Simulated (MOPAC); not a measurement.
# C4H9N (SMILES C/C=N\CC): a chain of runs

We compute an energy scan (PM6), then a transition-state search (PM6), then vibrational wavenumbers, then the intrinsic reaction coordinate (PM6) of C4H9N. 

The calculation is run with MOPAC 23.2.5.

5 further runs of the same task are left out: 2 that didn't finish, 3 set aside as unsound or not needed.

## 1. The structure to begin with

C4H9N: 14 atoms, total charge 0, spin state singlet. As SMILES, `C/C=N\CC`. The shape is that of a GFN2-xTB optimisation. This is one conformer, not always the lowest.

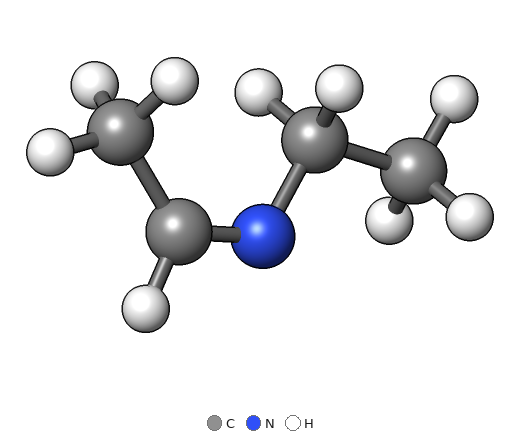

The structure, seen from a chosen angle (carbon grey, nitrogen blue, hydrogen white).

## 2. An energy scan at PM6 (scan count 13, scan kind torsion, scan relaxed yes, scan start -58.62) (run 1)

mol.mop

```
PM6 GNORM=1 POINT=13 STEP=30 THREADS=1 AUX(PRECISION=6)
C4H9N charge 0
C/C=N\CC
C     0.000000  0    0.000000  0    0.000000  0   0   0   0
C     1.500460  1    0.000000  0    0.000000  0   1   0   0
N     1.255824  1  127.332060  1    0.000000  0   2   1   0
C     1.438747  1  121.326100  1   -0.009510  1   3   2   1
C     1.523447  1  109.374520  1 -179.852730  1   4   3   2
H     1.091153  1  109.785210  1   58.884100  1   1   2   3
H     1.085396  1  109.275540  1 -122.432100  1   1   6   2
H     1.090895  1  109.284490  1  117.081010  1   1   7   6
H     1.085109  1  115.722240  1  179.793970  1   2   3   4
H     1.098916  1  110.324050  1   59.165390  1   4   3   2
H     1.099264  1  107.012330  1  120.029570  1   4  10   3
H     1.087721  1  110.437920  1  -58.620000 -1   5   4  10
H     1.086722  1  109.068760  1  120.899960  1   5  12   4
H     1.086564  1  108.357310  1 -118.599860  1   5  13  12
```

Command:

```bash
$ mopac mol.mop
```

mol.out:

```text
MOPAC v23.2.5
PM6 CALCULATION RESULTS
[...]
 *  GNORM      - EXIT WHEN GRADIENT NORM DROPS BELOW 1.000
[...]
          CARTESIAN COORDINATES
    NO.       ATOM           X           Y           Z
     1         C          0.0000      0.0000      0.0000
     2         C          1.5005      0.0000      0.0000
     3         N          2.2620      0.9985      0.0000
     4         C          1.7384      2.3386     -0.0002
     5         C          2.8931      3.3324     -0.0038
     6         H         -0.3693      0.5306     -0.8790
     7         H         -0.3957     -1.0107      0.0010
     8         H         -0.3689      0.5322      0.8779
     9         H          1.9922     -0.9673     -0.0034
    10         H          1.1074      2.5020      0.8845
    11         H          1.1030      2.4999     -0.8826
[...]
           Empirical Formula: C4 H9 N  =    14 atoms
      MOLECULAR POINT GROUP   :   Cs
[...]
 CYCLE:     1 TIME:   0.004 TIME LEFT:  2.00D  GRAD.:    90.605 HEAT:  6.174808
[...]
 CYCLE:     5 TIME:   0.000 TIME LEFT:  2.00D  GRAD.:     0.632 HEAT:  3.305472
[...]
 * JOB ENDED NORMALLY *
[...]
```

Run time: 0.22 s. Hardware: 1 thread of Arm Neoverse N1, shared host.

## 3. A saddle-point search at PM6 (run 2)

input.mop

```
PM6 TS GNORM=0.1 CYCLES=150 THREADS=1 AUX(PRECISION=6)
job C4H9N
C/C=N\CC
C      0.000000 +1     0.000000 +1     0.000000 +1
C      1.500460 +1     0.000000 +1     0.000000 +1
N      2.295710 +1     1.010870 +1     0.000000 +1
C      1.797050 +1     2.399140 +1     0.000820 +1
C      2.994890 +1     3.356050 +1    -0.010030 +1
H     -0.401620 +1     0.523220 +1    -0.879080 +1
H     -0.415600 +1    -1.014670 +1    -0.010140 +1
H     -0.400960 +1     0.505590 +1     0.889710 +1
H      1.964140 +1    -1.000200 +1     0.000450 +1
H      1.161110 +1     2.596790 +1     0.892950 +1
H      1.150470 +1     2.591020 +1    -0.885410 +1
H      2.991430 +1     4.012540 +1     0.864590 +1
H      3.008820 +1     3.974720 +1    -0.911950 +1
H      3.946750 +1     2.801530 +1     0.008400 +1
```

Command:

```bash
$ mopac input.mop
```

input.out (excerpt; [...] marks lines left out):

```text
MOPAC v23.2.5
PM6 CALCULATION RESULTS
[...]
 *  GNORM      - EXIT WHEN GRADIENT NORM DROPS BELOW 0.100
[...]
           Empirical Formula: C4 H9 N  =    14 atoms
      MOLECULAR POINT GROUP   :   Cs
[...]
 CYCLE:     1 TIME:   0.098 TIME LEFT:  2.00D  GRAD.:     1.843 HEAT:  4.179244
[...]
 CYCLE:     5 TIME:   0.004 TIME LEFT:  2.00D  GRAD.:     0.065 HEAT:  4.176543
[...]
     SCF FIELD WAS ACHIEVED
[...]
          FINAL HEAT OF FORMATION =          4.17654 KCAL/MOL =      17.47466 KJ/MOL
          COSMO AREA              =        126.30 SQUARE ANGSTROMS
          COSMO VOLUME            =        111.83 CUBIC ANGSTROMS
          GRADIENT NORM           =          0.06513          =       0.01741 PER ATOM
          IONIZATION POTENTIAL    =          9.671755 EV
          HOMO LUMO ENERGIES (EV) =         -9.672  1.188
          NO. OF FILLED LEVELS    =         15
          MOLECULAR WEIGHT        =         71.1218         POINT GROUP:  Cs
[...]
                             CARTESIAN COORDINATES
   1    C       -0.000171959     0.000240138     0.010870950
   2    C        1.500234600    -0.000136489    -0.002974348
   3    N        2.295744811     1.010339717    -0.014281204
   4    C        1.797737318     2.399330651    -0.015529067
   5    C        2.994222805     3.355903120     0.002014020
[...]
              NET ATOMIC CHARGES AND DIPOLE CONTRIBUTIONS
  ATOM NO.   TYPE          CHARGE      No. of ELECS.   s-Pop       p-Pop
    1          C          -0.549519        4.5495     1.08995     3.45956
    2          C           0.069157        3.9308     1.11676     2.81408
    3          N          -0.332586        5.3326     1.71045     3.62213
    4          C          -0.103850        4.1039     1.08249     3.02136
    5          C          -0.462838        4.4628     1.08415     3.37869
    6          H           0.172610        0.8274     0.82739
    7          H           0.168339        0.8317     0.83166
    8          H           0.172467        0.8275     0.82753
    9          H           0.152690        0.8473     0.84731
   10          H           0.123561        0.8764     0.87644
   11          H           0.124606        0.8754     0.87539
   12          H           0.144254        0.8557     0.85575
[...]
 * JOB ENDED NORMALLY *
[...]
```

It took 0.14 s on 1 thread of Arm Neoverse N1, shared host.

The path in brief:

```
step  energy from the first frame kept (eV)  largest force (eV/Å)
   0                                 0.0000                0.0487
   1                                -0.0001                0.0130
   2                                -0.0001                0.0033
   3                                -0.0001                0.0042
   4                                -0.0001                0.0011
```

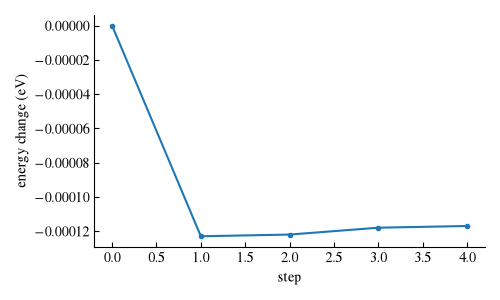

Energy along the run.

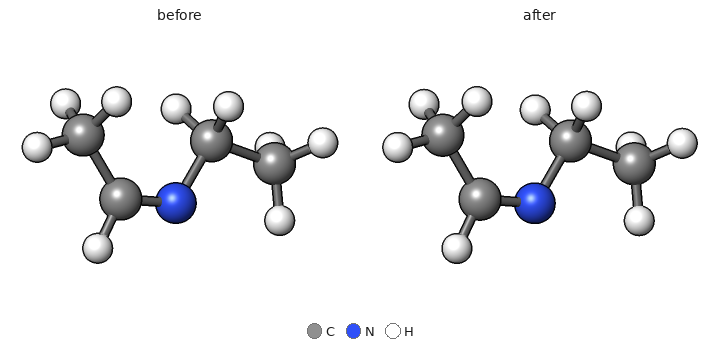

Before and after, at one scale.

After the run. Bond lengths: C1–C2 1.500 Å, C2–N3 1.286 Å, N3–C4 1.476 Å, C4–C5 1.532 Å, C1–H6 1.099 Å, C1–H7 1.097 Å, C1–H8 1.099 Å, C2–H9 1.102 Å, C4–H10 1.113 Å, C4–H11 1.114 Å, C5–H12 1.094 Å, C5–H13 1.094 Å, C5–H14 1.102 Å. Some angles: C1–C2–N3 128.2°, C2–N3–C4 122.1°, N3–C4–C5 108.9°, C1–C2–H9 114.9°, N3–C2–H9 116.9°, C2–C1–H6 111.4°, C2–C1–H7 112.3°, C2–C1–H8 111.5°, N3–C4–H10 111.0°, N3–C4–H11 110.8°.

## 4. Vibrational wavenumbers at PM6 (run 3)

job.mop

```
PM6 FORCE AUX(PRECISION=9) THREADS=1
C4H9N

C -0.000172 1 0.000240 1 0.010871 1
C 1.500235 1 -0.000136 1 -0.002974 1
N 2.295745 1 1.010340 1 -0.014281 1
C 1.797737 1 2.399331 1 -0.015529 1
C 2.994223 1 3.355903 1 0.002014 1
H -0.409124 1 0.501114 1 -0.877772 1
H -0.416003 1 -1.014193 1 0.029844 1
H -0.393883 1 0.527774 1 0.890943 1
H 1.963624 1 -1.000491 1 -0.003809 1
H 1.145064 1 2.590656 1 0.866017 1
H 1.169484 1 2.592625 1 -0.914348 1
H 2.988132 1 3.995808 1 0.889092 1
H 3.012439 1 3.997493 1 -0.883719 1
H 3.945979 1 2.801221 1 0.014113 1
```

Command:

```bash
$ mopac job.mop
```

job.out:

```text
MOPAC v23.2.5
PM6 CALCULATION RESULTS
[...]
           Empirical Formula: C4 H9 N  =    14 atoms
      MOLECULAR POINT GROUP   :   Cs
[...]
 DIPOLE           X         Y         Z       TOTAL
 POINT-CHG.    -1.395     0.035    -0.003     1.396
 HYBRID        -0.995     0.152     0.000     1.007
 SUM           -2.390     0.186    -0.003     2.398
          GRADIENT NORM =   0.13938
[...]
         ENERGY IS NOT MEANINGFULL. ZERO POINT ENERGY PRINTED
[...]
 FREQUENCY          -115.15         C  4 -- C  5         +18.4% (-99.9%)      0.0%
[...]
 FREQUENCY           109.75         C  5 -- H 14         +19.8% (439.5%)      0.0%
[...]
 FREQUENCY          2717.18         C  2 -- H  9         +84.6% ( 92.8%)     99.9%
[...]
 FREQUENCY          2719.96         C  4 -- H 10         +47.7% ( 68.1%)     97.4%
[...]
 FREQUENCY          2784.21         C  1 -- H  7         +40.8% ( 61.5%)     96.9%
[...]
 FREQUENCY          2792.50         C  5 -- H 12         +36.0% ( 57.8%)     96.1%
[...]
           FORCE CONSTANT IN CARTESIAN COORDINATES (Millidynes/A)
    ATOM   CHEMICAL       X               Y               Z
   NUMBER   SYMBOL  FORCE CONSTANT  FORCE CONSTANT  FORCE CONSTANT
      1       C        7.381590        6.430540        5.975020
      2       C        9.917137       11.375173        2.535240
      3       N        6.969057       12.685113        1.273757
      4       C        7.081419        7.566503        6.218559
      5       C        6.625878        6.728472        6.362920
      6       H        1.168289        1.292488        2.812201
      7       H        1.248935        3.604992        0.517028
      8       H        1.181353        1.263692        2.827933
      9       H        1.368361        3.637389        0.365967
     10       H        1.823506        0.930022        2.701306
[...]
 * JOB ENDED NORMALLY *
[...]
```

Run time: 0.24 s. Hardware: 1 thread of Arm Neoverse N1, shared host.

## 5. A reaction path at PM6 (path step 0.15 angstrom) (run 4)

run.mop

```
PM6 IRC=1* CYCLES=60 X-PRIORITY=0.15 AUX(PRECISION=6) THREADS=1
C4H9N, PM6

C     -0.000172 +1     0.000240 +1     0.010871 +1
C      1.500235 +1    -0.000136 +1    -0.002974 +1
N      2.295745 +1     1.010340 +1    -0.014281 +1
C      1.797737 +1     2.399331 +1    -0.015529 +1
C      2.994223 +1     3.355903 +1     0.002014 +1
H     -0.409124 +1     0.501114 +1    -0.877772 +1
H     -0.416003 +1    -1.014193 +1     0.029844 +1
H     -0.393883 +1     0.527774 +1     0.890943 +1
H      1.963624 +1    -1.000491 +1    -0.003809 +1
H      1.145064 +1     2.590656 +1     0.866017 +1
H      1.169484 +1     2.592625 +1    -0.914348 +1
H      2.988132 +1     3.995808 +1     0.889092 +1
H      3.012439 +1     3.997493 +1    -0.883719 +1
H      3.945979 +1     2.801221 +1     0.014113 +1
```

Command:

```bash
$ mopac run.mop
```

run.out:

```text
MOPAC v23.2.5
PM6 CALCULATION RESULTS
[...]
          CARTESIAN COORDINATES
    NO.       ATOM           X           Y           Z
     1         C         -0.0002      0.0002      0.0109
     2         C          1.5002     -0.0001     -0.0030
     3         N          2.2957      1.0103     -0.0143
     4         C          1.7977      2.3993     -0.0155
     5         C          2.9942      3.3559      0.0020
     6         H         -0.4091      0.5011     -0.8778
     7         H         -0.4160     -1.0142      0.0298
     8         H         -0.3939      0.5278      0.8909
     9         H          1.9636     -1.0005     -0.0038
    10         H          1.1451      2.5907      0.8660
    11         H          1.1695      2.5926     -0.9143
[...]
           Empirical Formula: C4 H9 N  =    14 atoms
      MOLECULAR POINT GROUP   :   Cs
[...]
 DIPOLE           X         Y         Z       TOTAL
 POINT-CHG.    -1.395     0.035    -0.003     1.396
 HYBRID        -0.995     0.152     0.000     1.007
 SUM           -2.391     0.186    -0.003     2.398
          GRADIENT NORM =   0.06455
[...]
     POINT   POTENTIAL  +  ENERGY LOST   =   TOTAL      ERROR    REF%   MOVEMENT
       1       4.17655      0.00000          4.17655   0.00000     1   %  0.0000
[...]
     POINT   POTENTIAL  +  ENERGY LOST   =   TOTAL      ERROR    REF%   MOVEMENT
       1       4.17654      0.00000          4.17654   0.00000     1   %  0.0000
[...]
 * JOB ENDED NORMALLY *
[...]
```

It took 2.8 s on 1 thread of Arm Neoverse N1, shared host.

Step by step:

```
step  energy from the first frame kept (eV)
   0                                 0.0000
   2                                 0.0000
   4                                -0.0010
   6                                -0.0029
   8                                -0.0057
  10                                -0.0095
  12                                -0.0137
  14                                -0.0183
  16                                -0.0228
  18                                -0.0271
  20                                -0.0310
  22                                -0.0340
  24                                -0.0363
  26                                -0.0376
```

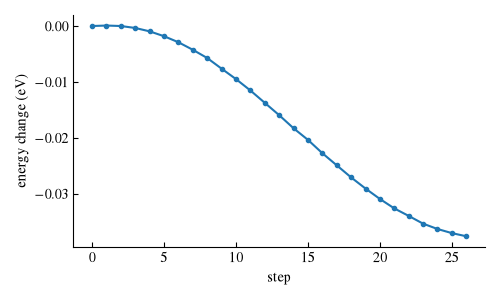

Energy along the run.

## 6. What came out

| quantity | value |
| --- | --- |
| run 1, PM6: heat of formation | 3.3 kcal/mol |
| run 2, PM6: dipole moment | 2.40 D |
| run 2, PM6: HOMO energy | -9.67 eV |
| run 2, PM6: LUMO energy | 1.19 eV |
| run 2, PM6: HOMO–LUMO gap | 10.86 eV |
| run 2, PM6: heat of formation | 4.2 kcal/mol |
| run 3, PM6: lowest harmonic wavenumber | 115i cm⁻¹ (imaginary) |
| run 3, PM6: highest harmonic wavenumber | 2792 cm⁻¹ |

In words: 1 mode is imaginary (lowest 115i cm⁻¹): a first-order saddle point.
